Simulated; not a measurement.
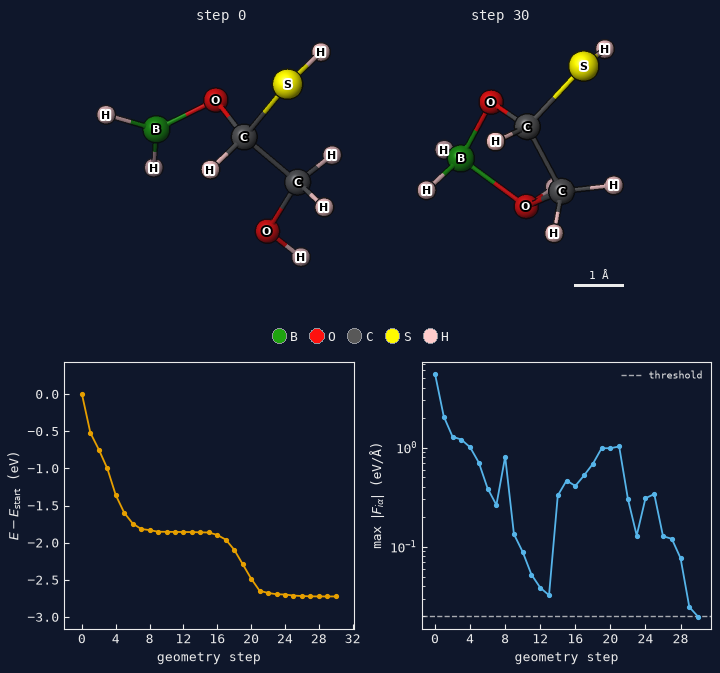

First and last geometry of a relaxation of C2H7BO2S, with the history of the run. A ball-and-stick model, seen at a tilt.

The run was meant to prepare an end point of a later path (hydrogen shift) calculation, from a guessed geometry; whether the relaxed structure still is that end point isn't judged here.

Method: UKS CAM-B3LYP-D4/STO-3G.

Input
```yaml
crystal:
  periodic: [false, false, false]
  atoms:
    - { symbol: B, position_ang: [-1.9889, -0.3314, 0.5985] }
    - { symbol: O, position_ang: [-1.0241, -0.7399, -0.3828] }
    - { symbol: C, position_ang: [-0.12, 0.2965, -0.6617] }
    - { symbol: S, position_ang: [0.4286, 0.2271, -2.4175] }
    - { symbol: C, position_ang: [1.1806, 0.0945, 0.1775] }
    - { symbol: O, position_ang: [0.8909, 0.3305, 1.5478] }
    - { symbol: H, position_ang: [-3.0076, 0.2208, 0.2083] }
    - { symbol: H, position_ang: [-1.8332, -0.4426, 1.7368] }
    - { symbol: H, position_ang: [-0.4788, 1.3459, -0.4418] }
    - { symbol: H, position_ang: [0.7459, -1.1346, -2.3293] }
    - { symbol: H, position_ang: [1.9447, 0.8294, -0.112] }
    - { symbol: H, position_ang: [1.5897, -0.9224, 0.0684] }
    - { symbol: H, position_ang: [1.6925, 0.1915, 2.0225] }
magnetization:
  spin_polarized: true
basis:
  gaussian: { orbitals: STO-3G }
hamiltonian:
  xc: cam_b3lyp
  dispersion: d4
relax:
  f_tol: 0.02
  max_steps: 50
```

Run as
```bash
dft run input.yaml --threads 1 --pin off --max-ram 2048MiB --backend cpu --events-out ev --progress --plain --runs-dir out
```

Read the history and describe the run.

Answer. It converged. H7 moves most after the best rigid fit: 1.77 Å. By element the largest moves are H 1.77 Å, B 0.80 Å, O 0.69 Å, S 0.61 Å, C 0.46 Å. Near-neighbour distances that change, for instance: B1–O6 3.104 → 1.672 Å, C5–O6 1.420 → 1.496 Å, O6–H13 0.942 → 1.016 Å, S4–H10 1.401 → 1.354 Å. New bonds form: B1–O6 (3.10 → 1.67 Å). Among the angles between lasting bonds that change: O2–B1–H8 123.8° → 113.2°, S4–C3–C5 105.0° → 114.0°, B1–O2–C3 111.0° → 105.4°. Among other motions, torsion angles change about C5–O6 by about 80°, C3–C5 by about 50°, O2–C3 by about 50°. After 30 geometry steps the energy has fallen by 2.723 eV. Largest force component: 5.5 eV/Å at the start, 0.02 eV/Å at the end.

Limits of the set-up: STO-3G is a minimal basis, so the numbers are rough.

Timing: the CAM-B3LYP-D4/STO-3G relaxation behind this (13 atoms in its input) took 2.7 min on one thread of Arm Neoverse V2. The host was shared with other jobs. The program was a development build.
